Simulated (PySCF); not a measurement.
# C5H10AlClO: what the fields show

| atom | x (Å) | y (Å) | z (Å) |
| --- | --- | --- | --- |
| C | 1.7032 | 1.8490 | -0.0597 |
| C | 1.2392 | 0.8798 | -0.8283 |
| C | 0.7670 | -0.4112 | -0.2793 |
| C | 1.5467 | -1.4753 | -0.1681 |
| O | -0.5589 | -0.3538 | 0.1057 |
| C | -1.0833 | -1.4755 | 0.7918 |
| Al | -1.9988 | 0.9275 | -0.1382 |
| Cl | -1.5392 | 2.5779 | -1.2427 |
| H | 1.7555 | 1.7468 | 1.0121 |
| H | 2.0420 | 2.7828 | -0.4726 |
| H | 1.1889 | 0.9845 | -1.9040 |
| H | 1.2290 | -2.4222 | 0.2271 |
| H | 2.5677 | -1.4130 | -0.4960 |
| H | -0.4982 | -1.6798 | 1.6908 |
| H | -2.1017 | -1.1993 | 1.0667 |
| H | -1.1048 | -2.3542 | 0.1446 |
| H | -2.9443 | -0.1001 | -0.8472 |
| H | -2.2100 | 1.1360 | 1.3971 |

Geometry: GFN2-xTB.

All numbers below come from revPBE/pcSseg-1, SCF density, gas phase, non-relativistic in PySCF 2.14.0.

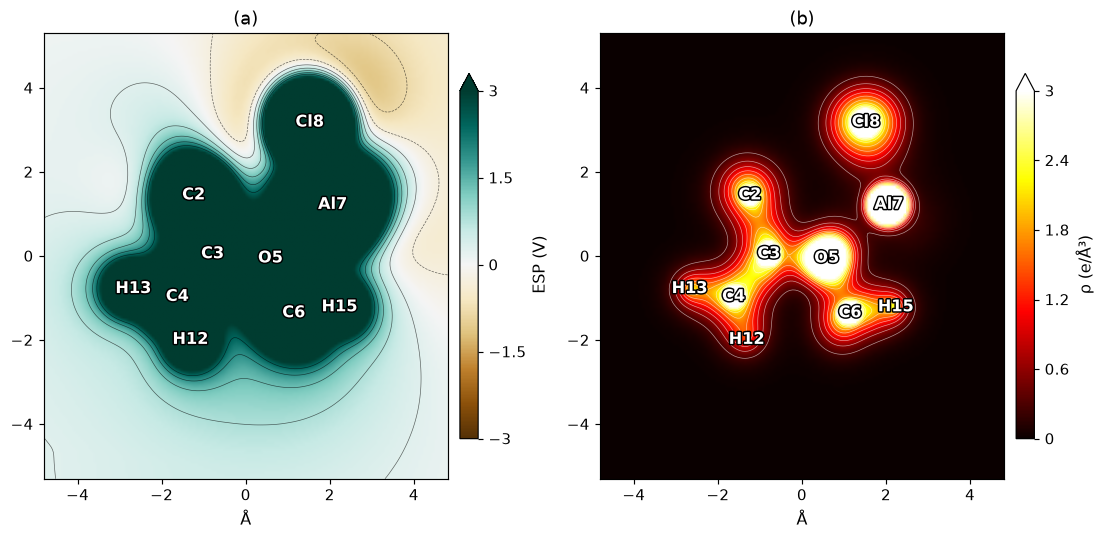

Figure 1. (a) electrostatic potential; (b) electron density on the plane of atoms C3, O5 and C6.

**What does the map show?**

The plane passes through C, O, Al, Cl and H nuclei.
C–C (1.32 Å): the density is about 2.3 e/Å³ at the midpoint.
C–O (1.38 Å): the density is about 2.1 e/Å³ at the midpoint, with its minimum of 1.8 e/Å³ about 0.5 Å from C.
Al–O (1.94 Å): ρ at the midpoint is about 0.45 e/Å³.
Al–Cl (2.04 Å): ρ is about 0.8 e/Å³ halfway.
C–H (1.07 Å): ρ is about 2 e/Å³ halfway.
In this plane, outside the dense part of the molecule, the potential is most negative (−1.1 V) near Cl8.

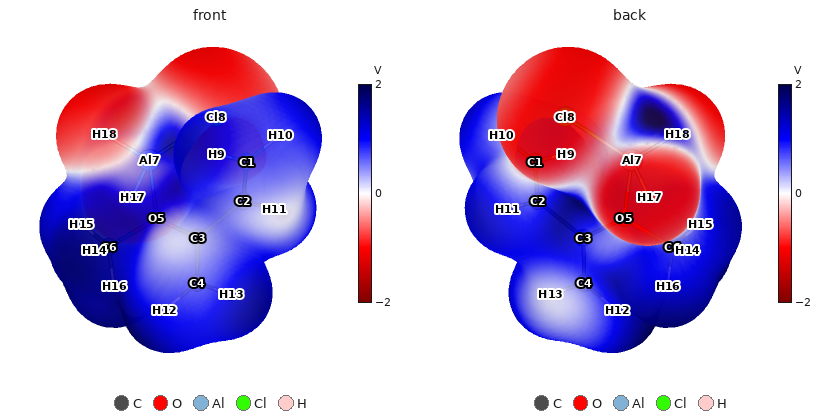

Figure 2. The molecular electrostatic potential painted on the density surface at 0.004 e/bohr³, seen from the front and from behind; the colour scale runs from red (negative) to blue (positive).

**Which sites attract a positive test charge, and which a negative one?**

A positive charge is drawn to the negative regions and a negative charge to the positive ones. The most negative region (about −1.2 V, or −28 kcal/mol for a unit charge) lies over Cl8, H17 and H18, the most positive (about +1.9 V, or +44 kcal/mol for a unit charge) over C6, Al7 and H12.

Run time: the revPBE/pcSseg-1 NMR shielding run behind this (18 atoms in its input) took 54 s on one thread of Arm Neoverse V1, with a peak memory of 0.74 GiB. The host was shared, so the time is rough.
